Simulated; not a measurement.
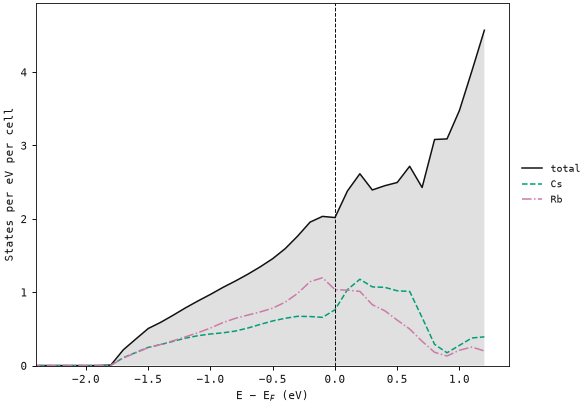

Density of states. Energies are counted from the Fermi level. The partial curves are projected on Löwdin-orthogonalised atomic shells; they sum to less than the total at higher energies, where shells without a projector contribute.

System: CsRb, space group P4/mmm (No. 123), 2 atoms in the cell.

Method: DFT PBE, spin-orbit coupling, plane waves, PAW, 10×10×8 k mesh, 420 eV cutoff, Gaussian smearing of 0.1 eV.

**What is the density of states at the Fermi level?**

It is a metal. The density of states at the Fermi level is about 2.2 per eV and cell (mean within 0.25 eV), or 1.1 per atom.

**What carries the states at the Fermi level?**

By projected weight, the states within 0.3 eV of the Fermi level are Rb (55 %) and Cs (45 %).

The structure is an invented one, so it need not be a known or stable phase.

Run time: the PBE single point with spin-orbit coupling behind this (2 atoms in its input) needed 3.5 min of wall time on one thread of Intel Xeon at 2.7 GHz, with a peak memory of 1.1 GiB. The host was shared with other jobs. The program was a development build.
